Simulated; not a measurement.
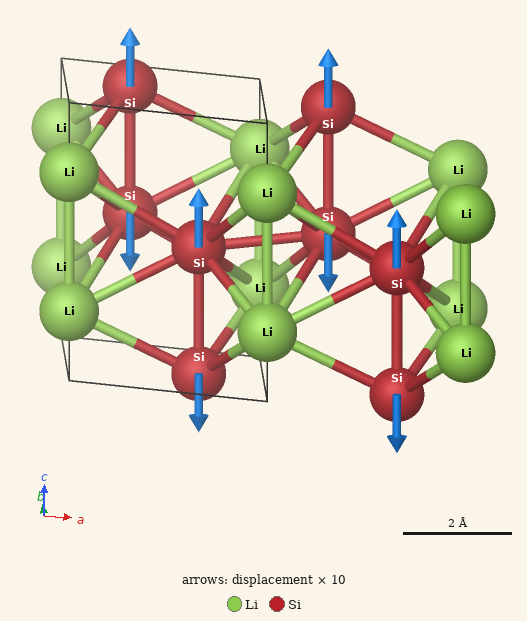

A relaxation of a crystal of LiSi$_{2}$ (a generated structure, set up in P6_3/mmc). The starting structure is drawn; blue arrows show the displacements (the part carried along by the change of the cell is left out), 10 times their true length.

Style: ball-and-stick. Shown: the cell of the calculation, repeated 2 × 1 × 1 with one cell outlined, from a free direction.

All numbers below come from DFT PBE, scalar-relativistic, plane waves, PAW. (plane-wave cutoff 420 eV; k-point mesh 12 × 12 × 8; occupations gaussian; smearing width 0.1 eV; no spin polarisation; cell relaxed at fixed volume; force threshold 0.01 eV/Å; at most 30 steps)

> Which element moves most?

Silicon: up to 0.11 Å, against 0.00 Å for lithium.

> Describe the change and its energy.

The largest moves relative to the cell, 0.11 Å, are those of Si atoms. Li stays in place. The drawn cell changes at constant volume: a = b 4.162 → 4.257 Å (+2.3 %), c 5.257 → 5.024 Å (−4.4 %). Among the contacts that change: Si–Si 2.861 → 2.513 Å, Si–Si 2.395 → 2.512 Å, Li–Li 2.628 → 2.512 Å, Li–Si 2.685 → 2.760 Å. The space group (tolerance 0.01 Å) goes from P6_3/mmc (No. 194) to P6/mmm (No. 191). The energy falls by 0.105 eV per cell of the calculation in 6 accepted moves (7 points after the start). The largest force component goes from 0.099 to 0.0018 eV/Å. The pressure goes from 10.61 to 8.73 GPa. At 1 point the geometry stayed and the basis and grid were re-selected for the new cell (energy shift of 0.3 meV per cell of the calculation at most each time).

Run time: a run of the PBE fixed-volume relaxation behind this (6 atoms in its input) took 7.4 s (wall time) on 4 threads of AMD EPYC 9R45 (Zen 5), with a peak memory of 0.5 GiB. Launch command: `dft run input.yaml --threads 4 --pin off --max-ram 8192MiB --backend cpu --events-out ev --progress --plain --runs-dir out`. The host was shared, so the time is rough. The program was a development build.
